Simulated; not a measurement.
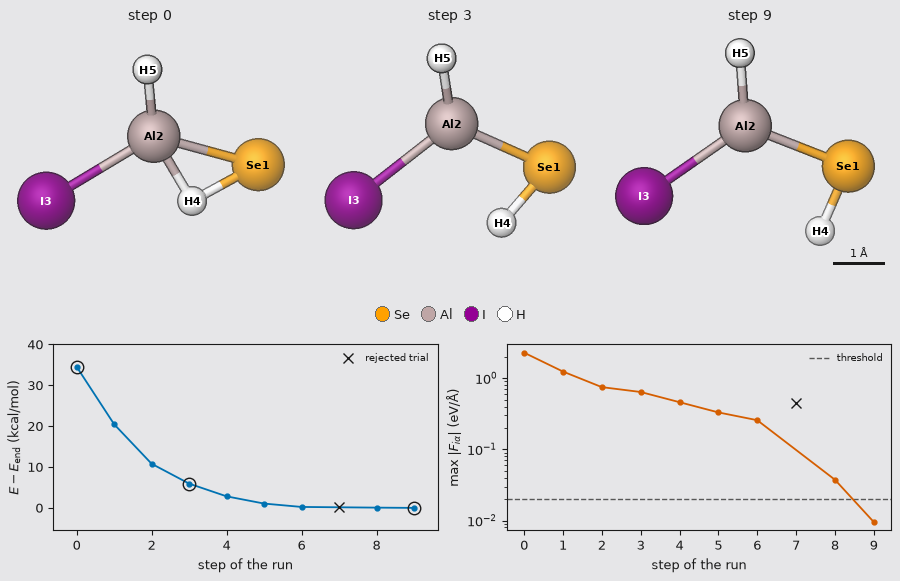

Frames of a relaxation of AlH2SeI, marked on the history of the run. A ball-and-stick model, seen at a tilt.

The run was meant to prepare an end point of a later path (hydrogen shift) calculation, from a guessed geometry; whether the relaxed structure still is that end point isn't judged here.

These are results of UKS PBE0-D4/def2-SVP, not measurements. (collinear spin; force threshold 0.02 eV/Å; at most 50 steps)

Describe the path.

Answer. After 8 accepted moves (9 points after the start) the energy has fallen by 34.5 kcal/mol. The largest force component goes from 2.3 to 0.0095 eV/Å. The line search rejected the trial step at point 7 of the run, counted from 0. The largest move after the best rigid fit is that of H4, 1.00 Å. By element the largest moves are H 1.00 Å, Se 0.35 Å, Al 0.31 Å, I 0.16 Å. Some distances before and after: Al2–H4 1.540 → 2.792 Å, Se1–H4 1.572 → 1.471 Å, Al2–H5 1.526 → 1.576 Å, Al2–I3 2.516 → 2.472 Å. Bonds break: Al2–H4 (1.54 → 2.79 Å). Bond angles that change, for instance: Al2–Se1–H4 41.8° → 92.6°, Se1–Al2–I3 128.0° → 120.0°, I3–Al2–H5 114.9° → 120.6°. Among other motions, groups turn about Se1–Al2 by about 25°. From step 0 to 3: H4 moves most (0.49 Å), energy −28.6 kcal/mol. From step 3 to 9: H4 moves most (0.59 Å), energy −5.94 kcal/mol.

```json
{"step": "0", "E − E(0), kcal/mol": "0.00", "largest force component, eV/Å": "2.2800", "note": ""}
{"step": "1", "E − E(0), kcal/mol": "-14.07", "largest force component, eV/Å": "1.2383", "note": ""}
{"step": "2", "E − E(0), kcal/mol": "-23.74", "largest force component, eV/Å": "0.7485", "note": ""}
{"step": "3", "E − E(0), kcal/mol": "-28.60", "largest force component, eV/Å": "0.6395", "note": ""}
{"step": "4", "E − E(0), kcal/mol": "-31.71", "largest force component, eV/Å": "0.4599", "note": ""}
{"step": "5", "E − E(0), kcal/mol": "-33.48", "largest force component, eV/Å": "0.3304", "note": ""}
{"step": "6", "E − E(0), kcal/mol": "-34.31", "largest force component, eV/Å": "0.2570", "note": ""}
{"step": "7", "E − E(0), kcal/mol": "-34.27", "largest force component, eV/Å": "0.4502", "note": "rejected"}
{"step": "8", "E − E(0), kcal/mol": "-34.48", "largest force component, eV/Å": "0.0375", "note": ""}
{"step": "9", "E − E(0), kcal/mol": "-34.54", "largest force component, eV/Å": "0.0095", "note": ""}
```

Timing: the PBE0-D4/def2-SVP relaxation behind this (5 atoms in its input) took 44 s (wall time) on 2 threads of Arm Neoverse V1, with a peak memory of 0.29 GiB. Launch command: `dft run input.yaml --threads 2 --pin off --max-ram 3072MiB --backend cpu --events-out ev --progress --plain --runs-dir out`. The host was shared with other jobs. The program was a development build.
